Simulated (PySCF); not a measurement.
# Geometry relaxation of C7H8O2PRu (charge +1) (part 2 of 2)

Continued. System: C7H8O2PRu, charge +1. Method: PBE0-D3(BJ)/def2-SVP geometry optimisation, gas phase (PySCF 2.14.0). It belongs to a series of runs on one base structure; here: one ligand: CO to PH3.

Geometry of the input (Å):
```
Ru 0.2175  0.1884  -0.4193
C  -1.1028  0.4210  1.4089
C  -0.1197  1.4147  1.4492
C  1.2955  0.7610  1.4786
C  0.9423  -0.6709  1.4142
C  -0.4676  -0.8258  1.4290
H  -2.1109  0.6107  1.5805
H  -0.1627  2.4986  1.6194
H  2.1496  1.2399  1.7251
H  1.6807  -1.4279  1.6609
H  -0.9922  -1.7985  1.5807
C  1.7528  0.3085  -1.4367
O  2.6460  0.3819  -2.0213
C  -0.6477  1.6485  -1.4527
O  -1.0712  2.4930  -2.0067
P  -0.8012  -1.4057  -1.7028
H  -2.1405  -1.6863  -1.5808
H  -0.3536  -2.7181  -1.5430
H  -0.7771  -1.4396  -3.0987
```

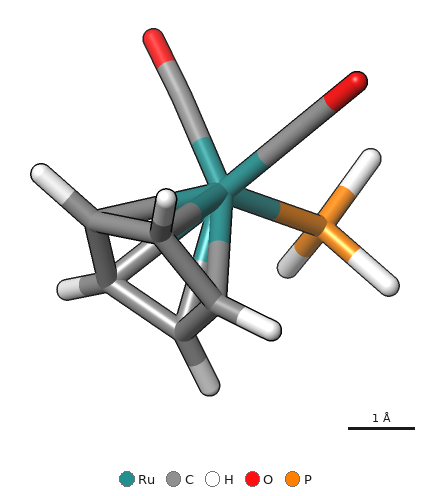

Fig. 1: The geometry at step 12 of the log (stick view, seen at a tilt).

**Trajectory as extended XYZ, continued**
```
19
Properties=species:S:1:pos:R:3:forces:R:3 step=9 energy=-23323.43824
Ru    0.1290    0.2797   -0.3542    0.0202  -0.0287  -0.0227
C    -1.1028    0.3510    1.5117   -0.0021   0.0197  -0.0119
C    -0.0810    1.3573    1.5807    0.0131  -0.0120   0.0197
C     1.1824    0.7081    1.5559    0.0230   0.0283   0.0209
C     0.9573   -0.7069    1.4709   -0.0002  -0.0002  -0.0176
C    -0.4522   -0.9154    1.4594    0.0136   0.0048   0.0235
H    -2.1778    0.5232    1.5524    0.0087  -0.0086  -0.0002
H    -0.2403    2.4322    1.6645   -0.0217  -0.0026  -0.0143
H     2.1532    1.2023    1.6125   -0.0240  -0.0237   0.0000
H     1.7250   -1.4795    1.4702   -0.0091  -0.0116   0.0147
H    -0.9506   -1.8853    1.4327   -0.0038  -0.0010  -0.0143
C     1.7002    0.3794   -1.4024    0.0340   0.0020  -0.0355
O     2.6738    0.4380   -1.9878   -0.0415   0.0203   0.0299
C    -0.7129    1.6372   -1.3672   -0.0368   0.0528  -0.0313
O    -1.2275    2.4808   -1.9309    0.0284  -0.0488   0.0438
P    -0.7284   -1.3526   -1.7573    0.0014  -0.0013   0.0028
H    -2.0997   -1.6721   -1.6079    0.0029   0.0051  -0.0049
H    -0.1489   -2.6411   -1.6634   -0.0030   0.0018  -0.0016
H    -0.6618   -1.1429   -3.1549   -0.0033   0.0037  -0.0010
19
Properties=species:S:1:pos:R:3:forces:R:3 step=10 energy=-23323.43795
Ru    0.1250    0.2890   -0.3504    0.0478  -0.0680  -0.0389
C    -1.1081    0.3228    1.5149    0.0041   0.0156  -0.0004
C    -0.0921    1.3337    1.6006    0.0181  -0.0084   0.0267
C     1.1752    0.6920    1.5671   -0.0040   0.0271   0.0298
C     0.9584   -0.7228    1.4589   -0.0020   0.0112  -0.0094
C    -0.4499   -0.9385    1.4433   -0.0019  -0.0024   0.0250
H    -2.1841    0.4868    1.5592    0.0021  -0.0029  -0.0041
H    -0.2575    2.4061    1.7026   -0.0215  -0.0023  -0.0164
H     2.1423    1.1909    1.6359   -0.0091  -0.0187  -0.0103
H     1.7299   -1.4916    1.4489   -0.0084  -0.0081   0.0070
H    -0.9432   -1.9104    1.4021   -0.0015  -0.0020  -0.0185
C     1.6975    0.4152   -1.3924    0.1115   0.0140  -0.0762
O     2.6739    0.4886   -1.9727   -0.1151   0.0148   0.0682
C    -0.7237    1.6530   -1.3488   -0.0548   0.0696  -0.0273
O    -1.2420    2.4994   -1.9050    0.0388  -0.0624   0.0487
P    -0.7138   -1.3335   -1.7771    0.0023   0.0252   0.0133
H    -2.0822   -1.6669   -1.6339   -0.0005   0.0003  -0.0079
H    -0.1217   -2.6169   -1.6974   -0.0027  -0.0018  -0.0048
H    -0.6464   -1.1037   -3.1713   -0.0031  -0.0010  -0.0046
19
Properties=species:S:1:pos:R:3:forces:R:3 step=11 energy=-23323.43817
Ru    0.1256    0.2896   -0.3500    0.0510  -0.0777  -0.0340
C    -1.1088    0.3174    1.5140    0.0029   0.0106   0.0012
C    -0.0942    1.3290    1.6033    0.0234  -0.0011   0.0258
C     1.1741    0.6888    1.5700   -0.0307   0.0105   0.0225
C     0.9586   -0.7261    1.4582    0.0009   0.0177  -0.0077
C    -0.4493   -0.9430    1.4405   -0.0073  -0.0097   0.0210
H    -2.1848    0.4798    1.5574   -0.0055   0.0000  -0.0036
H    -0.2618    2.4010    1.7066   -0.0165  -0.0023  -0.0133
H     2.1402    1.1878    1.6412    0.0105  -0.0061  -0.0093
H     1.7304   -1.4946    1.4482   -0.0070  -0.0051   0.0041
H    -0.9419   -1.9151    1.3960    0.0001  -0.0017  -0.0167
C     1.6980    0.4218   -1.3912    0.0942   0.0259  -0.0598
O     2.6743    0.5028   -1.9704   -0.0956   0.0076   0.0534
C    -0.7241    1.6556   -1.3446   -0.0336   0.0347  -0.0003
O    -1.2433    2.5033   -1.8971    0.0175  -0.0271   0.0220
P    -0.7116   -1.3301   -1.7807    0.0018   0.0291   0.0123
H    -2.0800   -1.6636   -1.6384   -0.0027  -0.0013  -0.0078
H    -0.1197   -2.6137   -1.7040   -0.0013  -0.0029  -0.0045
H    -0.6443   -1.0972   -3.1744   -0.0021  -0.0010  -0.0053
19
Properties=species:S:1:pos:R:3:forces:R:3 step=12 energy=-23323.43835
Ru    0.1268    0.2880   -0.3504    0.0474  -0.0770  -0.0172
C    -1.1081    0.3189    1.5132   -0.0052   0.0054  -0.0024
C    -0.0935    1.3299    1.6020    0.0284   0.0086   0.0216
C     1.1747    0.6896    1.5705   -0.0537  -0.0100   0.0116
C     0.9584   -0.7255    1.4601    0.0067   0.0189  -0.0083
C    -0.4494   -0.9418    1.4418   -0.0082  -0.0178   0.0155
H    -2.1840    0.4817    1.5552   -0.0111   0.0018  -0.0022
H    -0.2620    2.4021    1.7027   -0.0115  -0.0013  -0.0101
H     2.1407    1.1875    1.6409    0.0307   0.0073  -0.0057
H     1.7296   -1.4948    1.4519   -0.0056  -0.0028   0.0036
H    -0.9426   -1.9138    1.3972    0.0024   0.0006  -0.0132
C     1.6986    0.4196   -1.3932    0.0012   0.0356  -0.0004
O     2.6731    0.5052   -1.9729   -0.0016   0.0049  -0.0031
C    -0.7227    1.6544   -1.3448    0.0135  -0.0371   0.0449
O    -1.2414    2.5023   -1.8959   -0.0268   0.0436  -0.0252
P    -0.7121   -1.3312   -1.7794   -0.0020   0.0223   0.0001
H    -2.0810   -1.6628   -1.6379   -0.0043  -0.0005  -0.0052
H    -0.1229   -2.6161   -1.7029    0.0008  -0.0026  -0.0021
H    -0.6449   -1.0995   -3.1735   -0.0009   0.0001  -0.0022
19
Properties=species:S:1:pos:R:3:forces:R:3 step=13 energy=-23323.43852
Ru    0.1282    0.2865   -0.3507    0.0434  -0.0665  -0.0128
C    -1.1078    0.3197    1.5119   -0.0038   0.0025  -0.0008
C    -0.0928    1.3308    1.6007    0.0132   0.0067   0.0160
C     1.1750    0.6901    1.5709   -0.0377  -0.0078   0.0085
C     0.9586   -0.7250    1.4620    0.0045   0.0113  -0.0075
C    -0.4492   -0.9413    1.4428   -0.0085  -0.0086   0.0106
H    -2.1838    0.4827    1.5523   -0.0073   0.0029  -0.0013
H    -0.2622    2.4030    1.6986   -0.0066  -0.0011  -0.0067
H     2.1417    1.1875    1.6411    0.0199   0.0043  -0.0052
H     1.7291   -1.4948    1.4560   -0.0026  -0.0014   0.0018
H    -0.9426   -1.9131    1.3978    0.0024  -0.0013  -0.0098
C     1.6995    0.4190   -1.3943    0.0242   0.0347  -0.0124
O     2.6734    0.5068   -1.9750   -0.0253   0.0016   0.0111
C    -0.7211    1.6529   -1.3447   -0.0025  -0.0128   0.0278
O    -1.2404    2.5015   -1.8949   -0.0100   0.0169  -0.0086
P    -0.7132   -1.3324   -1.7786   -0.0004   0.0227  -0.0013
H    -2.0828   -1.6609   -1.6369   -0.0031  -0.0011  -0.0046
H    -0.1266   -2.6185   -1.7018    0.0005  -0.0022  -0.0021
H    -0.6458   -1.1010   -3.1727   -0.0003  -0.0007  -0.0026
19
Properties=species:S:1:pos:R:3:forces:R:3 step=14 energy=-23323.43862
Ru    0.1295    0.2846   -0.3499    0.0269  -0.0206   0.0147
C    -1.1078    0.3186    1.5127   -0.0101  -0.0025  -0.0039
C    -0.0926    1.3300    1.6029   -0.0282  -0.0024  -0.0013
C     1.1746    0.6897    1.5732    0.0352   0.0144   0.0093
C     0.9588   -0.7250    1.4636   -0.0037  -0.0218  -0.0040
C    -0.4490   -0.9427    1.4439   -0.0018   0.0128   0.0001
H    -2.1845    0.4811    1.5517    0.0146   0.0023  -0.0013
H    -0.2638    2.4020    1.6993   -0.0006   0.0024  -0.0029
H     2.1426    1.1873    1.6433   -0.0251  -0.0159  -0.0063
H     1.7293   -1.4948    1.4587    0.0024  -0.0011   0.0010
H    -0.9421   -1.9146    1.3962    0.0043  -0.0006  -0.0023
C     1.6991    0.4220   -1.3961   -0.0432   0.0145   0.0222
O     2.6694    0.5122   -1.9814    0.0377   0.0114  -0.0198
C    -0.7219    1.6513   -1.3419   -0.0192   0.0171  -0.0085
O    -1.2414    2.4997   -1.8928    0.0105  -0.0192   0.0221
P    -0.7117   -1.3316   -1.7789   -0.0033   0.0055  -0.0253
H    -2.0822   -1.6600   -1.6420    0.0024   0.0035   0.0017
H    -0.1267   -2.6187   -1.7049   -0.0001   0.0020  -0.0001
H    -0.6424   -1.0976   -3.1729    0.0012  -0.0018   0.0047
19
Properties=species:S:1:pos:R:3:forces:R:3 step=15 energy=-23323.43868
Ru    0.1316    0.2826   -0.3504    0.0209  -0.0226   0.0105
C    -1.1073    0.3210    1.5103    0.0013  -0.0058  -0.0003
C    -0.0920    1.3320    1.5994   -0.0076  -0.0041  -0.0003
C     1.1754    0.6908    1.5726   -0.0005  -0.0007   0.0034
C     0.9590   -0.7244    1.4662   -0.0063  -0.0037  -0.0007
C    -0.4490   -0.9407    1.4453   -0.0032  -0.0002  -0.0020
H    -2.1836    0.4843    1.5473    0.0003   0.0028  -0.0003
H    -0.2632    2.4045    1.6919    0.0029  -0.0007   0.0000
H     2.1432    1.1874    1.6419   -0.0024  -0.0013  -0.0028
H     1.7289   -1.4948    1.4645    0.0006   0.0015  -0.0009
H    -0.9424   -1.9123    1.3987    0.0021  -0.0018  -0.0007
C     1.7007    0.4197   -1.3971    0.0028   0.0166  -0.0016
O     2.6711    0.5118   -1.9827   -0.0039   0.0055   0.0037
C    -0.7191    1.6489   -1.3422   -0.0150   0.0117  -0.0033
O    -1.2389    2.4982   -1.8915    0.0031  -0.0070   0.0108
P    -0.7140   -1.3338   -1.7776    0.0031   0.0087  -0.0143
H    -2.0854   -1.6569   -1.6386    0.0006   0.0008   0.0000
H    -0.1329   -2.6225   -1.7018   -0.0002   0.0000   0.0000
H    -0.6449   -1.1023   -3.1717    0.0013   0.0003  -0.0012
```

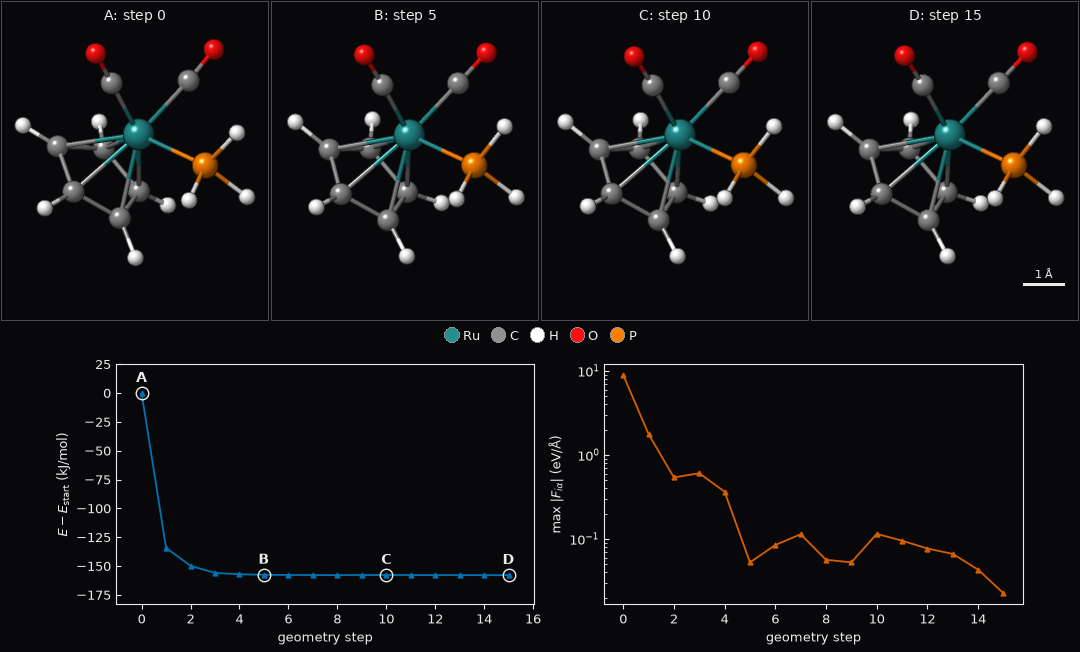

Fig. 2: Frames of the relaxation (ball-and-stick view, seen at a tilt) above the curves, on which the letters mark them (steps are counted from 0).

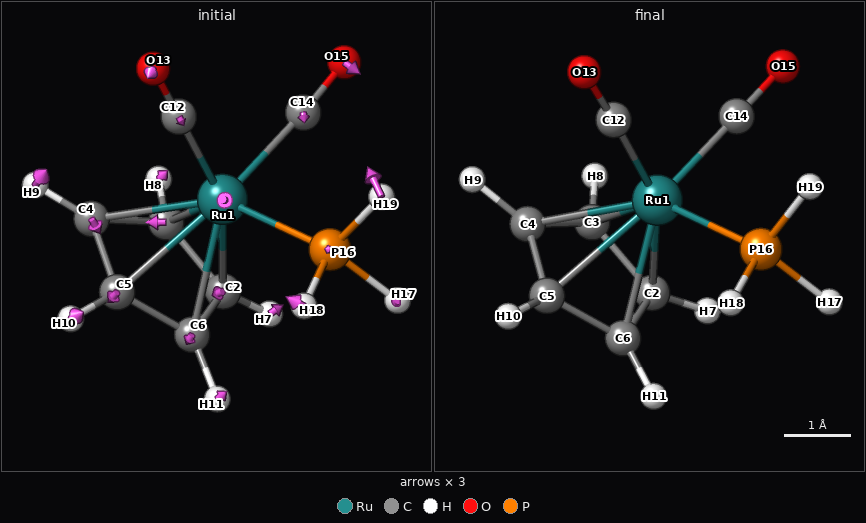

Fig. 3: Before (left) and after (right) the relaxation, at one scale (ball-and-stick view, seen at a tilt). The pink arrows give the displacements, magnified 3 times. Over 15 geometry steps the energy falls by 157.8 kJ/mol. The largest force component goes from 9 to 0.023 eV/Å. H19 moves most after the best rigid fit: 0.19 Å. Largest moves by element: H 0.19 Å, Ru 0.12 Å, O 0.11 Å, C 0.11 Å, P 0.03 Å. Among the contacts that change: C3–C4 1.559 → 1.421 Å, Ru1–C14 1.987 → 1.891 Å, Ru1–C5 2.151 → 2.236 Å, C4–H9 1.010 → 1.090 Å. Among the angles that change: Ru1–C4–H9 136.9° → 123.7°, Ru1–C2–H7 135.7° → 125.3°, C4–C3–H8 116.5° → 125.9°. (Atoms are counted from 1 in the order of the input.)

**Summary**

| quantity | value |
| --- | --- |
| outcome | converged |
| total energy | −857.120569 hartree |
| point group | Cs |
| wall time | 17 min |
| peak memory | 1.4 GiB |

The run takes a singlet; with an open-shell metal another spin state may lie lower.

Hardware used: one thread of Arm Neoverse N1. The host was shared with other jobs.
